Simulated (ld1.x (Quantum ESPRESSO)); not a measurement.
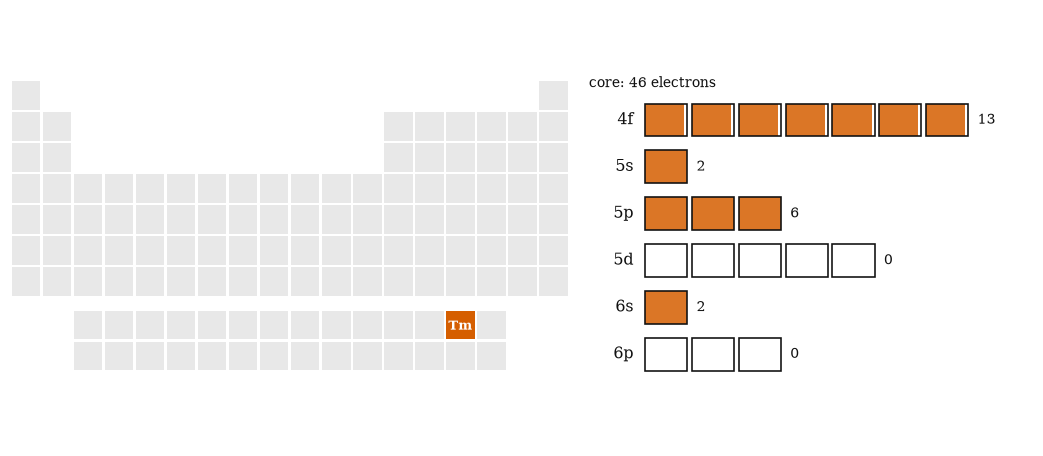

Left, the place of thulium in the periodic table; right, the valence shells of the reference configuration: a box for each of the 2l + 1 orbitals, shaded by the share of the shell that is filled, with the electron count at the right.

Run report: Tm, pseudopotential generation

Thulium (Tm, Z = 69), core [Kr] 4d10, reference valence 4f13 5s2 5p6 5d0 6s2 6p0, valence charge 23. Level asked for: TM potential, PBE, scalar-relativistic, made with ld1.x (Quantum ESPRESSO) 7.5.

**Input**
```
 &input
   title='Tm', zed=69., rel=1, dft='PBE', iswitch=3,
   config='[Xe] 4f13 5d0 6s2 6p0',
   nld=4, rlderiv=2.65, eminld=-6.0, emaxld=5.0, deld=0.02
 /
 &inputp
   pseudotype=2, tm=.true., lloc=-1, rcloc=1.10,
   nlcc=.false.,
   file_pseudopw='Tm.UPF', file_wfcaegen='ae.wfc', file_wfcncgen='nc.wfc', file_beta='beta', file_chi='chi'
 /
4
5S  1  0   2.00   0.00  2.15  2.15  0.0
5P  2  1   6.00   0.00  2.45  2.45  0.0
5D  3  2   0.00   0.00  2.05  2.05  0.0
4F  4  3  13.00   0.00  1.05  1.05  0.0
 &test
   configts(1)='4f13 5s2 5p6 5d0 6s2 6p0'
 /
```

Hardware: 1 CPU thread, shared host.

Command:
```bash
ld1.x < Tm.in > Tm.out
```

**Log**
```
     Program LD1 v.7.5
     --------------------------- All-electron run ----------------------------

     Tm
     scalar relativistic calculation

     atomic number is 69.00
     dft =PBE   lsd =0 sic =0 latt =0  beta=0.20 tr2=1.0E-14
     Exchange-correlation= PBE
                           (   1   4   3   4   0   0   0)
     mesh =1269 r(mesh) = 101.07810 a.u. xmin = -7.00 dx = 0.01250
     1 Ry =  13.60569312 eV, c = 137.03599908

     n l     nl                  e(Ry)          e(Ha)          e(eV)
     1 0     1S 1( 2.00)     -4357.8710     -2178.9355    -59291.8555
     2 0     2S 1( 2.00)      -735.2324      -367.6162    -10003.3462
     2 1     2P 1( 6.00)      -649.0993      -324.5496     -8831.4458
     3 0     3S 1( 2.00)      -165.2394       -82.6197     -2248.1968
     3 1     3P 1( 6.00)      -139.1623       -69.5812     -1893.3997
     4 0     4S 1( 2.00)       -32.5497       -16.2749      -442.8614
     4 1     4P 1( 6.00)       -23.9831       -11.9915      -326.3060
     3 2     3D 1(10.00)      -106.9927       -53.4964     -1455.7104
     5 0     5S 1( 2.00)        -3.9229        -1.9615       -53.3744
     5 1     5P 1( 6.00)        -1.9771        -0.9886       -26.9003
     4 2     4D 1(10.00)       -12.6128        -6.3064      -171.6056
     4 3     4F 1(13.00)        -0.2272        -0.1136        -3.0906
     5 2     5D 1( 0.00)        -0.0579        -0.0290        -0.7884
     6 0     6S 1( 2.00)        -0.2847        -0.1424        -3.8741
     6 1     6P 1( 0.00)        -0.0823        -0.0411        -1.1196

     final scf error:  8.8E-15 reached in  29 iterations

     Etot =  -27134.947358 Ry,  -13567.473679 Ha, -369189.766667 eV

     Ekin =   29498.065845 Ry,   14749.032923 Ha,  401341.631609 eV
     Encl =  -66698.679213 Ry,  -33349.339606 Ha, -907481.761078 eV
     Eh   =   10635.946522 Ry,    5317.973261 Ha,  144709.424448 eV
     Exc  =    -570.280512 Ry,    -285.140256 Ha,   -7759.061647 eV

     normalization and overlap integrals

     s(1S/1S) =  1.000000  <r> =   0.0200  <r2> =    0.0005  r(max) =   0.0126
     s(2S/2S) =  1.000000  <r> =   0.0849  <r2> =    0.0085  r(max) =   0.0718
     s(2P/2P) =  1.000000  <r> =   0.0754  <r2> =    0.0069  r(max) =   0.0588
     s(3S/3S) =  1.000000  <r> =   0.2209  <r2> =    0.0558  r(max) =   0.2026
     s(3P/3P) =  1.000000  <r> =   0.2203  <r2> =    0.0562  r(max) =   0.2001
     s(4S/4S) =  1.000000  <r> =   0.4978  <r2> =    0.2798  r(max) =   0.4623
     s(4P/4P) =  1.000000  <r> =   0.5284  <r2> =    0.3178  r(max) =   0.4860
     s(3D/3D) =  1.000000  <r> =   0.1999  <r2> =    0.0469  r(max) =   0.1638
     s(5S/5S) =  1.000000  <r> =   1.2303  <r2> =    1.7071  r(max) =   1.0952
     s(5P/5P) =  1.000000  <r> =   1.4735  <r2> =    2.4818  r(max) =   1.2566
     s(4D/4D) =  1.000000  <r> =   0.5716  <r2> =    0.3795  r(max) =   0.4983
     s(4F/4F) =  1.000001  <r> =   0.8112  <r2> =    0.9293  r(max) =   0.4983
     s(5D/5D) =  1.000000  <r> =   3.7898  <r2> =   19.1453  r(max) =   2.1242
     s(6S/6S) =  1.000000  <r> =   3.9716  <r2> =   18.0393  r(max) =   3.3314
     s(6P/6P) =  1.000000  <r> =   5.8760  <r2> =   40.1292  r(max) =   4.6688

     ------------------------ End of All-electron run ------------------------

     --------------------- Generating NC pseudopotential ---------------------

      Generating local potential from pseudized AE potential:
      Matching radius rcloc =   1.1000

      Local pseudo, rcloc= 1.095 Estimated cut-off energy=    20.75 Ry

      Wfc   5S  rcut= 2.151  Using Troullier-Martins method

      Wfc   5P  rcut= 2.437  Using Troullier-Martins method

      Wfc   5D  rcut= 2.046  Using Troullier-Martins method

      Wfc   4F  rcut= 1.042  Using Troullier-Martins method

       Warning: n=2, l=0 expected 1 nodes, found 2
       Setting wfc to zero for this iteration
       (This warning will only be printed once per wavefunction)

     ------------------- End of pseudopotential generation -------------------

     --------------------------- All-electron run ----------------------------

     Tm
     scalar relativistic calculation

     atomic number is 69.00
     dft =PBE   lsd =0 sic =0 latt =0  beta=0.20 tr2=1.0E-14
     Exchange-correlation= PBE
                           (   1   4   3   4   0   0   0)
     mesh =1269 r(mesh) = 101.07810 a.u. xmin = -7.00 dx = 0.01250
     1 Ry =  13.60569312 eV, c = 137.03599908

     n l     nl                  e(Ry)          e(Ha)          e(eV)
     1 0     1S 1( 2.00)     -4357.8710     -2178.9355    -59291.8555
     2 0     2S 1( 2.00)      -735.2324      -367.6162    -10003.3462
     2 1     2P 1( 6.00)      -649.0993      -324.5496     -8831.4458
     3 0     3S 1( 2.00)      -165.2394       -82.6197     -2248.1968
     3 1     3P 1( 6.00)      -139.1623       -69.5812     -1893.3997
     4 0     4S 1( 2.00)       -32.5497       -16.2749      -442.8614
     4 1     4P 1( 6.00)       -23.9831       -11.9915      -326.3060
     3 2     3D 1(10.00)      -106.9927       -53.4964     -1455.7104
     5 0     5S 1( 2.00)        -3.9229        -1.9615       -53.3744
     5 1     5P 1( 6.00)        -1.9771        -0.9886       -26.9003
     4 2     4D 1(10.00)       -12.6128        -6.3064      -171.6056
     4 3     4F 1(13.00)        -0.2272        -0.1136        -3.0906
     5 2     5D 1( 0.00)        -0.0579        -0.0290        -0.7884
     6 0     6S 1( 2.00)        -0.2847        -0.1424        -3.8741
     6 1     6P 1( 0.00)        -0.0823        -0.0411        -1.1196

     final scf error:  8.8E-15 reached in  29 iterations

     Etot =  -27134.947358 Ry,  -13567.473679 Ha, -369189.766667 eV

     Ekin =   29498.065845 Ry,   14749.032923 Ha,  401341.631609 eV
     Encl =  -66698.679213 Ry,  -33349.339606 Ha, -907481.761078 eV
     Eh   =   10635.946522 Ry,    5317.973261 Ha,  144709.424448 eV
     Exc  =    -570.280512 Ry,    -285.140256 Ha,   -7759.061647 eV

     normalization and overlap integrals

     s(1S/1S) =  1.000000  <r> =   0.0200  <r2> =    0.0005  r(max) =   0.0126
     s(2S/2S) =  1.000000  <r> =   0.0849  <r2> =    0.0085  r(max) =   0.0718
     s(2P/2P) =  1.000000  <r> =   0.0754  <r2> =    0.0069  r(max) =   0.0588
     s(3S/3S) =  1.000000  <r> =   0.2209  <r2> =    0.0558  r(max) =   0.2026
     s(3P/3P) =  1.000000  <r> =   0.2203  <r2> =    0.0562  r(max) =   0.2001
     s(4S/4S) =  1.000000  <r> =   0.4978  <r2> =    0.2798  r(max) =   0.4623
     s(4P/4P) =  1.000000  <r> =   0.5284  <r2> =    0.3178  r(max) =   0.4860
     s(3D/3D) =  1.000000  <r> =   0.1999  <r2> =    0.0469  r(max) =   0.1638
     s(5S/5S) =  1.000000  <r> =   1.2303  <r2> =    1.7071  r(max) =   1.0952
     s(5P/5P) =  1.000000  <r> =   1.4735  <r2> =    2.4818  r(max) =   1.2566
     s(4D/4D) =  1.000000  <r> =   0.5716  <r2> =    0.3795  r(max) =   0.4983
     s(4F/4F) =  1.000001  <r> =   0.8112  <r2> =    0.9293  r(max) =   0.4983
     s(5D/5D) =  1.000000  <r> =   3.7898  <r2> =   19.1453  r(max) =   2.1242
     s(6S/6S) =  1.000000  <r> =   3.9716  <r2> =   18.0393  r(max) =   3.3314
     s(6P/6P) =  1.000000  <r> =   5.8760  <r2> =   40.1292  r(max) =   4.6688

     ------------------------ End of All-electron run ------------------------

     Computing logarithmic derivative in   2.64366

       Warning: n=1, l=0 expected 0 nodes, found 1
       Setting wfc to zero for this iteration
       (This warning will only be printed once per wavefunction)

       Warning: n=4, l=3 expected 0 nodes, found 1
       Setting wfc to zero for this iteration
       (This warning will only be printed once per wavefunction)

       Warning: n=2, l=1 expected 0 nodes, found 1
       Setting wfc to zero for this iteration
       (This warning will only be printed once per wavefunction)

 %%%%%%%%%%%%%%%%%%%%%%%%%%%%%%%%%%%%%%%%%%%%%%%%%%%%%%%%%%%%%%%%%%%%%%%%%%%%%%
     Error in routine run_pseudo (1):
     Errors in PS-KS equation
 %%%%%%%%%%%%%%%%%%%%%%%%%%%%%%%%%%%%%%%%%%%%%%%%%%%%%%%%%%%%%%%%%%%%%%%%%%%%%%

     stopping ...
```

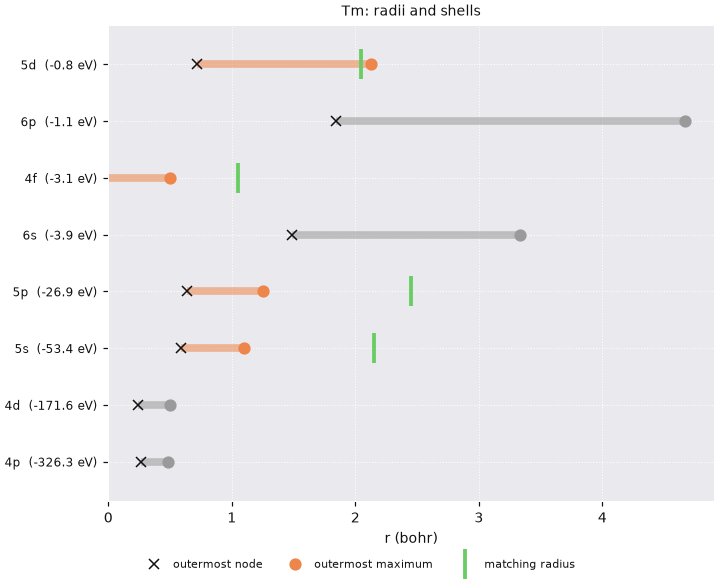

Outer shells of the all-electron reference atom: each bar runs from the outermost node (or the nucleus) to the outermost maximum of u(r); the tick is the radius chosen for the pseudo-wave. Shells without a tick have no pseudo-wave of their own. Levels, nodes and maxima are from ld1.x, scalar-relativistic.

- Radii against the shells: 5s: 2.15 bohr, outside the maximum; 5p: 2.45 bohr, outside the maximum; 4f: 1.05 bohr, outside the maximum; 5d: 2.05 bohr, between node and maximum.

**Outcome**

```tsv
quantity	value
outcome	ended with an error
wall time	0.73 s
```

**What went wrong**

The generator stopped with the message “run_pseudo: Errors in PS-KS equation”. In words: the pseudo-atom solver did not find the valence states with the expected number of nodes, which is the usual sign of a ghost state.
